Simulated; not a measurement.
# Nudged elastic band, with input and output: SnH5F

System: SnH5F.
Method: RKS PBE-D4/def2-TZVP.

It belongs to a series of runs on one base structure; here: band between the two ends. Figures and captions count atoms from 1; the log counts them from 0 in places.

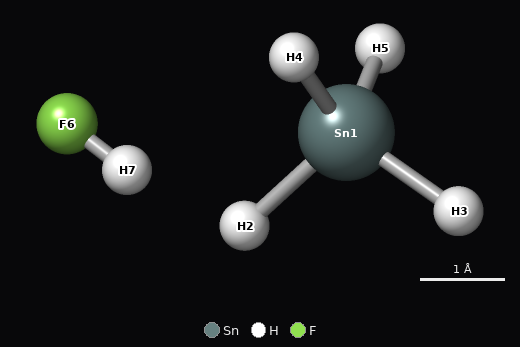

Figure 1. The input geometry (ball-and-stick view, seen at a tilt; atoms are numbered from 1 in the order of the input). Sticks mark near contacts. Bond lengths as drawn: F–H 0.94 Å and H–Sn 1.71 to 1.74 Å.

### Input file
```yaml
crystal:
  periodic: [false, false, false]
  atoms:
    - { symbol: Sn, position_ang: [0.240292, 3.8e-05, -0.215944] }
    - { symbol: H, position_ang: [-0.109099, 0.00012, 1.4849] }
    - { symbol: H, position_ang: [1.947417, -9.7e-05, -0.361908] }
    - { symbol: H, position_ang: [-0.435128, 1.414956, -0.899595] }
    - { symbol: H, position_ang: [-0.435418, -1.414799, -0.899471] }
    - { symbol: F, position_ang: [-2.646382, -0.00025, 1.929404] }
    - { symbol: H, position_ang: [-1.702982, 3.2e-05, 1.891914] }
basis:
  gaussian: { orbitals: def2-TZVP }
hamiltonian:
  xc: pbe
  dispersion: d4
neb:
  order_check: false
  images: 9
  f_tol: 0.05
  max_iterations: 60
  final_atoms:
    - { symbol: Sn, position_ang: [-0.28209547, -1.799e-05, -0.75503273] }
    - { symbol: H, position_ang: [-0.387791, 4.061e-05, 3.43499858] }
    - { symbol: H, position_ang: [1.14101792, -4.02e-05, 0.20072767] }
    - { symbol: H, position_ang: [-0.51200717, 1.43715397, -1.66147774] }
    - { symbol: H, position_ang: [-0.51206044, -1.43719103, -1.66146276] }
    - { symbol: F, position_ang: [-1.74698049, 1.69e-05, 0.53906164] }
    - { symbol: H, position_ang: [-0.84138337, 3.774e-05, 2.83248535] }
  initial_path:
    images:
      - { positions_ang: [[0.240292, 3.8e-05, -0.215944], [-0.109099, 0.00012, 1.4849], [1.947417, -9.7e-05, -0.361908], [-0.435128, 1.414956, -0.899595], [-0.435418, -1.414799, -0.899471], [-2.646382, -0.00025, 1.929404], [-1.702982, 3.2e-05, 1.891914]] }
      - { positions_ang: [[0.19564427, 2.782e-05, -0.1689413], [-0.10129224, 0.00010233, 1.6093706], [1.89404934, -8.558e-05, -0.38781292], [-0.50361622, 1.4159212, -0.83847926], [-0.50385377, -1.4158028, -0.83836817], [-2.53090094, -0.000196, 1.66689039], [-1.59133042, 3.302e-05, 1.88664067]] }
      - { positions_ang: [[0.15099653, 1.763e-05, -0.12193861], [-0.09348549, 8.467e-05, 1.7338412], [1.84068167, -7.415e-05, -0.41371785], [-0.57210444, 1.4168864, -0.77736353], [-0.57228955, -1.4168066, -0.77726534], [-2.41541989, -0.000142, 1.40437678], [-1.47967884, 3.405e-05, 1.88136734]] }
      - { positions_ang: [[0.1063488, 7.45e-06, -0.07493591], [-0.08567873, 6.7e-05, 1.85831179], [1.78731401, -6.273e-05, -0.43962277], [-0.64059266, 1.41785161, -0.71624779], [-0.64072532, -1.41781039, -0.71616251], [-2.29993883, -8.8e-05, 1.14186317], [-1.36802726, 3.507e-05, 1.87609401]] }
      - { positions_ang: [[0.06170106, -2.74e-06, -0.02793321], [-0.07787198, 4.933e-05, 1.98278239], [1.73394635, -5.13e-05, -0.4655277], [-0.70908088, 1.41881681, -0.65513205], [-0.7091611, -1.41881419, -0.65505968], [-2.18445778, -3.4e-05, 0.87934956], [-1.25637568, 3.609e-05, 1.87082068]] }
      - { positions_ang: [[0.01705333, -1.292e-05, 0.01906948], [-0.07006522, 3.167e-05, 2.10725299], [1.68057868, -3.988e-05, -0.49143262], [-0.7775691, 1.41978201, -0.59401632], [-0.77759687, -1.41981799, -0.59395685], [-2.06897672, 2.0e-05, 0.61683595], [-1.1447241, 3.711e-05, 1.86554735]] }
      - { positions_ang: [[-0.04277643, -1.393e-05, -0.13575096], [-0.13361038, 3.345e-05, 2.37280211], [1.57266653, -3.995e-05, -0.35300056], [-0.72445671, 1.4232564, -0.8075086], [-0.72448958, -1.4232926, -0.80745803], [-2.00457747, 1.938e-05, 0.60128109], [-1.08405596, 3.724e-05, 2.05893495]] }
      - { positions_ang: [[-0.10260619, -1.495e-05, -0.2905714], [-0.19715553, 3.524e-05, 2.63835123], [1.46475438, -4.001e-05, -0.21456851], [-0.67134433, 1.4267308, -1.02100089], [-0.6713823, -1.4267672, -1.02095921], [-1.94017823, 1.876e-05, 0.58572623], [-1.02338781, 3.736e-05, 2.25232255]] }
      - { positions_ang: [[-0.16243595, -1.596e-05, -0.44539184], [-0.26070069, 3.703e-05, 2.90390034], [1.35684223, -4.007e-05, -0.07613645], [-0.61823194, 1.43020519, -1.23449317], [-0.61827501, -1.43024181, -1.2344604], [-1.87577898, 1.814e-05, 0.57017137], [-0.96271966, 3.749e-05, 2.44571015]] }
      - { positions_ang: [[-0.22226571, -1.698e-05, -0.60021228], [-0.32424584, 3.882e-05, 3.16944946], [1.24893008, -4.014e-05, 0.06229561], [-0.56511955, 1.43367958, -1.44798546], [-0.56516772, -1.43371642, -1.44796158], [-1.81137973, 1.752e-05, 0.5546165], [-0.90205152, 3.762e-05, 2.63909775]] }
      - { positions_ang: [[-0.28209547, -1.799e-05, -0.75503273], [-0.387791, 4.061e-05, 3.43499858], [1.14101792, -4.02e-05, 0.20072767], [-0.51200717, 1.43715397, -1.66147774], [-0.51206044, -1.43719103, -1.66146276], [-1.74698049, 1.69e-05, 0.53906164], [-0.84138337, 3.774e-05, 2.83248535]] }
```

Machine: 4 threads of AMD EPYC (Zen 5), 32 GiB of memory available, shared host.

Command:
```bash
dft run input.yaml --threads 4 --pin off --max-ram 5120MiB --backend cpu --events-out ev --progress --plain --runs-dir out
```

### What the program printed
```
Engine: dft, x86_64-unknown-linux-gnu
Functional definition: PBE
  parameter kappa = 0.804
  parameter beta = 0.06672455060314922
  exchange = pbe_x(kappa = kappa, mu = beta*pi^2/3)
  correlation = pbe_c(beta = beta)
764 factors; their error is unknown
mean field evaluation 1: about -8624.9511 eV, gradient 3.7e1 eV
mean field evaluation 2: about -8620.4398 eV, gradient 7.0e1 eV
mean field evaluation 4: about -8627.2066 eV, gradient 1.6e0 eV
mean field evaluation 8: about -8627.2039 eV, gradient 2.1e-2 eV
mean field -8627.20386589 eV, -317.0438943425 hartree, gradient 3.0e-5 eV, S^2 0.000000; 0 other end points of the search recorded, 0 dependent functions left out
the calculation of the forces begins
reference -8627.20391427 eV, -317.0438961207 hartree; 18, 18 occupied and 93, 93 virtual orbitals, 764 factors
764 factors; their error is unknown
mean field evaluation 16: about -8624.3497 eV, gradient 4.4e1 eV
mean field -8627.53201051 eV, -317.0559534350 hartree, gradient 5.6e-6 eV, S^2 0.000000; 0 other end points of the search recorded, 0 dependent functions left out
[... from here on the field's lines of each further geometry are left out, up to the last ...]
NEB iter   1: max|band force component| = 3.898e0 eV/Å  barrier→ = 2.3889 eV  barrier← = 2.7184 eV  Δτ_max = 0.2000 Å  (284 SCF iters)
NEB iter   2: max|band force component| = 2.074e0 eV/Å  barrier→ = 1.4323 eV  barrier← = 1.7618 eV  Δτ_max = 0.2000 Å  (301 SCF iters)
NEB iter   3: max|band force component| = 1.370e0 eV/Å  barrier→ = 1.0360 eV  barrier← = 1.3655 eV  Δτ_max = 0.2000 Å  (263 SCF iters)
NEB iter   4: max|band force component| = 4.317e0 eV/Å  barrier→ = 0.9940 eV  barrier← = 1.3235 eV  Δτ_max = 0.1034 Å  (264 SCF iters)
NEB iter   5: max|band force component| = 8.752e-1 eV/Å  barrier→ = 0.9965 eV  barrier← = 1.3260 eV  Δτ_max = 0.1309 Å  (254 SCF iters)
NEB iter   6: max|band force component| = 5.547e-1 eV/Å  barrier→ = 1.0203 eV  barrier← = 1.3499 eV  Δτ_max = 0.0393 Å  (251 SCF iters)
NEB iter   7: max|band force component| = 2.716e-1 eV/Å  barrier→ = 1.0130 eV  barrier← = 1.3426 eV  CI = image 4  Δτ_max = 0.0473 Å  (262 SCF iters)
NEB iter   8: max|band force component| = 1.250e-1 eV/Å  barrier→ = 1.0082 eV  barrier← = 1.3377 eV  CI = image 4  Δτ_max = 0.0858 Å  (262 SCF iters)
NEB iter   9: max|band force component| = 8.009e-2 eV/Å  barrier→ = 1.0080 eV  barrier← = 1.3375 eV  CI = image 4  Δτ_max = 0.2000 Å  (230 SCF iters)
NEB iter  10: max|band force component| = 1.639e0 eV/Å  barrier→ = 1.0080 eV  barrier← = 1.3375 eV  CI = image 4  Δτ_max = 0.1011 Å  (209 SCF iters)
NEB iter  11: max|band force component| = 1.360e0 eV/Å  barrier→ = 1.0080 eV  barrier← = 1.3375 eV  CI = image 4  Δτ_max = 0.1046 Å  (188 SCF iters)
NEB iter  12: max|band force component| = 2.656e-1 eV/Å  barrier→ = 1.0080 eV  barrier← = 1.3375 eV  CI = image 4  Δτ_max = 0.1167 Å  (184 SCF iters)
NEB iter  13: max|band force component| = 8.094e-2 eV/Å  barrier→ = 1.0080 eV  barrier← = 1.3375 eV  CI = image 4  Δτ_max = 0.0791 Å  (177 SCF iters)
NEB iter  14: max|band force component| = 2.373e-1 eV/Å  barrier→ = 1.0080 eV  barrier← = 1.3375 eV  CI = image 4  Δτ_max = 0.0399 Å  (174 SCF iters)
NEB iter  15: max|band force component| = 1.751e-1 eV/Å  barrier→ = 1.0080 eV  barrier← = 1.3375 eV  CI = image 4  Δτ_max = 0.0333 Å  (169 SCF iters)
NEB iter  16: max|band force component| = 7.486e-2 eV/Å  barrier→ = 1.0080 eV  barrier← = 1.3375 eV  CI = image 4  Δτ_max = 0.0388 Å  (158 SCF iters)
the calculation of the forces begins
reference -8627.52314345 eV, -317.0556275766 hartree; 18, 18 occupied and 93, 93 virtual orbitals, 764 factors
764 factors; their error is unknown
mean field evaluation 1184: about -8626.1820 eV, gradient 3.0e-4 eV
mean field -8626.18203504 eV, -317.0063427515 hartree, gradient 5.1e-5 eV, S^2 0.000000; 1 other end points of the search recorded, 0 dependent functions left out
the calculation of the forces begins
reference -8626.18208302 eV, -317.0063445147 hartree; 18, 18 occupied and 93, 93 virtual orbitals, 764 factors
NEB iter  17: max|band force component| = 4.472e-2 eV/Å  barrier→ = 1.0080 eV  barrier← = 1.3375 eV  CI = image 4  Δτ_max = 0.0000 Å  (390 SCF iters)
```

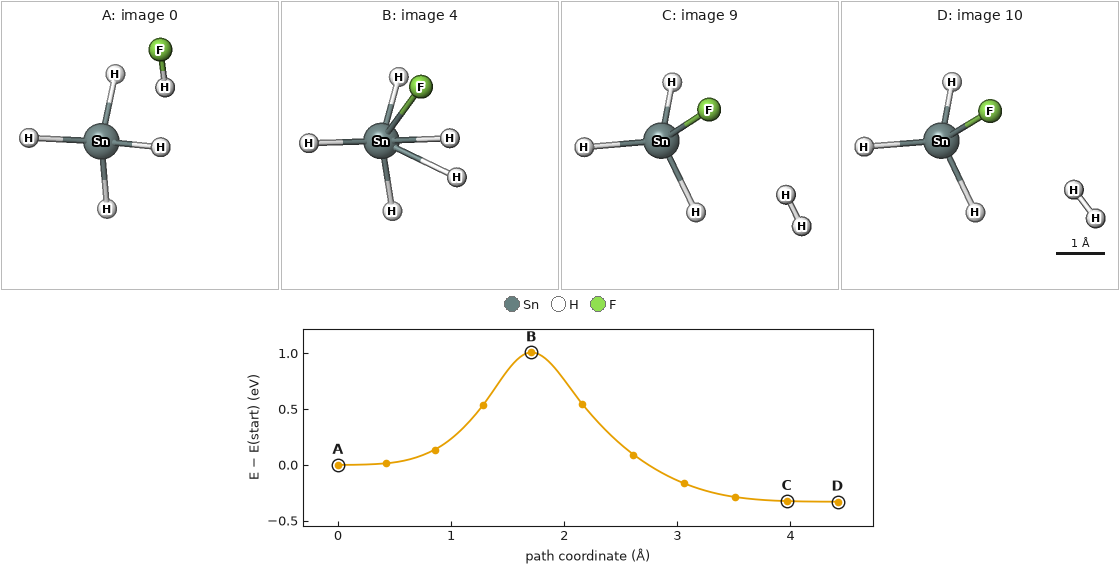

Figure 2. Images of the last band (counted from 0; ball-and-stick, seen at a tilt) above the energy along the path; the line is a cubic interpolation that uses the forces. The highest image is number 4, 1.008 eV above the start and 1.338 eV above the end (the climbing image); the end lies 0.330 eV below the start. The path is 4.42 Å long. The band converged in 17 iterations.

```
Total energy: -8626.26967561 eV, -317.0095634832 hartree
Atom 0 at    -0.183957    -0.000013    -0.148364 Å, force    -0.000001    -0.000003    -0.000001 eV/Å
Atom 1 at    -0.056153     0.000020     1.897317 Å, force    -0.000001     0.000003     0.000001 eV/Å
Atom 2 at     1.541681    -0.000027     0.000382 Å, force    -0.000001     0.000000     0.000000 eV/Å
Atom 3 at    -0.693974     1.470170    -0.854264 Å, force     0.000000    -0.000000     0.000001 eV/Å
Atom 4 at    -0.694004    -1.470210    -0.854211 Å, force     0.000000     0.000001    -0.000000 eV/Å
Atom 5 at    -2.047433     0.000030     1.096397 Å, force    -0.000001     0.000004    -0.000002 eV/Å
Atom 6 at    -1.007460     0.000030     1.792043 Å, force     0.000003    -0.000006     0.000001 eV/Å
Dipole moment:     0.392078    -0.000009    -0.243555 e Å
this run last wrote the band of iteration 17 to [file]
```

### The last band as extended XYZ (Å, eV, eV/Å)
```
7
Properties=species:S:1:pos:R:3:forces:R:3 image=0 energy=-8627.27761
Sn    0.2403    0.0000   -0.2159   -0.0003   0.0000   0.0011
H    -0.1091    0.0001    1.4849   -0.0003   0.0001  -0.0009
H     1.9474   -0.0001   -0.3619   -0.0001   0.0000   0.0003
H    -0.4351    1.4150   -0.8996    0.0003  -0.0002  -0.0008
H    -0.4354   -1.4148   -0.8995    0.0003   0.0002  -0.0008
F    -2.6464   -0.0003    1.9294   -0.0009   0.0001   0.0008
H    -1.7030    0.0000    1.8919    0.0010  -0.0001   0.0003
7
Properties=species:S:1:pos:R:3:forces:R:3 image=1 energy=-8627.26319
Sn    0.1966   -0.0001   -0.1506    0.0297  -0.0092   0.0089
H    -0.0102   -0.0030    1.5803   -0.0135   0.0098  -0.0363
H     1.8913   -0.0012   -0.3929    0.0318   0.0011  -0.0390
H    -0.5279    1.4153   -0.7784    0.0189   0.0056  -0.0023
H    -0.5302   -1.4142   -0.7783    0.0210  -0.0028  -0.0052
F    -2.5473   -0.0111    1.6449   -0.0052   0.0108   0.0430
H    -1.6136    0.0143    1.8043   -0.0826  -0.0154   0.0307
7
Properties=species:S:1:pos:R:3:forces:R:3 image=2 energy=-8627.14120
Sn    0.0950    0.0000   -0.1141    0.1726   0.0006  -0.0044
H     0.0057    0.0003    1.6466    0.0237  -0.0008  -0.1293
H     1.7958   -0.0001   -0.2630    0.1739  -0.0001  -0.2085
H    -0.6206    1.4152   -0.7593    0.0698  -0.0274   0.0619
H    -0.6206   -1.4152   -0.7593    0.0697   0.0274   0.0623
F    -2.3434    0.0005    1.4123   -0.2733  -0.0009   0.1871
H    -1.4532   -0.0008    1.7662   -0.2365   0.0013   0.0310
7
Properties=species:S:1:pos:R:3:forces:R:3 image=3 energy=-8626.74163
Sn   -0.0410    0.0000   -0.1113    0.4601   0.0000   0.1188
H    -0.0073    0.0000    1.7462    0.1606   0.0000  -0.4881
H     1.6623    0.0000   -0.0998    0.3883   0.0000  -0.3266
H    -0.6744    1.4370   -0.8084    0.0610  -0.1073   0.1485
H    -0.6744   -1.4370   -0.8084    0.0610   0.1073   0.1485
F    -2.1460    0.0000    1.2647   -0.3178   0.0001   0.5454
H    -1.2605    0.0000    1.7463   -0.8133   0.0000  -0.1465
7
Properties=species:S:1:pos:R:3:forces:R:3 image=4 energy=-8626.26963
Sn   -0.1840    0.0000   -0.1484    0.0000   0.0000   0.0000
H    -0.0562    0.0000    1.8973    0.0000   0.0000   0.0000
H     1.5417    0.0000    0.0004    0.0000   0.0000   0.0000
H    -0.6940    1.4702   -0.8543    0.0000   0.0000   0.0000
H    -0.6940   -1.4702   -0.8542    0.0000   0.0000   0.0000
F    -2.0474    0.0000    1.0964    0.0000   0.0000   0.0000
H    -1.0075    0.0000    1.7920    0.0000   0.0000   0.0000
7
Properties=species:S:1:pos:R:3:forces:R:3 image=5 energy=-8626.73413
Sn   -0.3101    0.0000   -0.2317   -0.3668   0.0000  -0.2417
H    -0.0249    0.0000    2.0663    0.0978   0.0000   0.4853
H     1.4109    0.0000    0.0965   -0.3793   0.0000   0.2669
H    -0.6934    1.5000   -0.9368   -0.0048   0.0861  -0.2368
H    -0.6934   -1.5001   -0.9368   -0.0048  -0.0861  -0.2368
F    -2.0198    0.0000    0.9016    0.0833   0.0000  -0.5535
H    -0.8106    0.0000    1.9702    0.5747   0.0000   0.5166
7
Properties=species:S:1:pos:R:3:forces:R:3 image=6 energy=-8627.18450
Sn   -0.3514    0.0000   -0.3502   -0.1080   0.0000  -0.2096
H    -0.0136    0.0000    2.2830    0.1164   0.0000   0.3440
H     1.2693    0.0000    0.2644   -0.2570   0.0000   0.1750
H    -0.6439    1.5066   -1.0934    0.0039   0.0111  -0.2525
H    -0.6440   -1.5066   -1.0934    0.0039  -0.0111  -0.2525
F    -1.9934    0.0000    0.7604    0.0715   0.0000  -0.1465
H    -0.7644    0.0000    2.1585    0.1693   0.0000   0.3420
7
Properties=species:S:1:pos:R:3:forces:R:3 image=7 energy=-8627.44396
Sn   -0.3606    0.0000   -0.4607   -0.0286   0.0000  -0.1033
H    -0.0212    0.0000    2.5264    0.0424   0.0000   0.2104
H     1.1370    0.0000    0.3854   -0.1236   0.0000   0.0645
H    -0.5939    1.4839   -1.2762    0.0055  -0.0206  -0.1614
H    -0.5940   -1.4840   -1.2761    0.0055   0.0206  -0.1614
F    -1.9541    0.0000    0.6849    0.0441   0.0000  -0.0278
H    -0.7545    0.0000    2.3456    0.0547   0.0000   0.1790
7
Properties=species:S:1:pos:R:3:forces:R:3 image=8 energy=-8627.56563
Sn   -0.3520    0.0000   -0.5637   -0.0054   0.0000  -0.0357
H    -0.0697    0.0000    2.8238    0.0037   0.0000   0.0965
H     1.0445    0.0000    0.4310   -0.0313   0.0000   0.0004
H    -0.5406    1.4538   -1.4489    0.0019  -0.0102  -0.0571
H    -0.5407   -1.4539   -1.4488    0.0019   0.0102  -0.0571
F    -1.9194    0.0000    0.6074    0.0140   0.0000  -0.0119
H    -0.7634    0.0000    2.5286    0.0152   0.0000   0.0649
7
Properties=species:S:1:pos:R:3:forces:R:3 image=9 energy=-8627.60172
Sn   -0.3261    0.0000   -0.6669    0.0002   0.0000  -0.0074
H    -0.1915    0.0000    3.1605   -0.0045   0.0000   0.0230
H     1.0419    0.0000    0.3650   -0.0001   0.0000  -0.0071
H    -0.5061    1.4399   -1.5795   -0.0007  -0.0010  -0.0090
H    -0.5062   -1.4399   -1.5794   -0.0007   0.0010  -0.0090
F    -1.8687    0.0000    0.5340    0.0038   0.0000  -0.0027
H    -0.7847    0.0000    2.6956    0.0020   0.0000   0.0123
7
Properties=species:S:1:pos:R:3:forces:R:3 image=10 energy=-8627.60714
Sn   -0.2821    0.0000   -0.7550    0.0035   0.0000  -0.0013
H    -0.3878    0.0000    3.4350   -0.0106   0.0000  -0.0120
H     1.1410    0.0000    0.2007   -0.0033   0.0000  -0.0010
H    -0.5120    1.4372   -1.6615   -0.0020   0.0002   0.0026
H    -0.5121   -1.4372   -1.6615   -0.0020  -0.0002   0.0026
F    -1.7470    0.0000    0.5391    0.0046   0.0000  -0.0040
H    -0.8414    0.0000    2.8325    0.0098   0.0000   0.0131
```

### Key numbers

| quantity | value |
| --- | --- |
| outcome | converged |
| highest image above the start | 1.008 eV |
| highest image above the end | 1.337 eV |
| wall time | 45 s (CPU time 2.5 min) |
| peak memory | 0.19 GiB |

### Remarks

Whether the highest image is a saddle point, and of what order, was not checked.
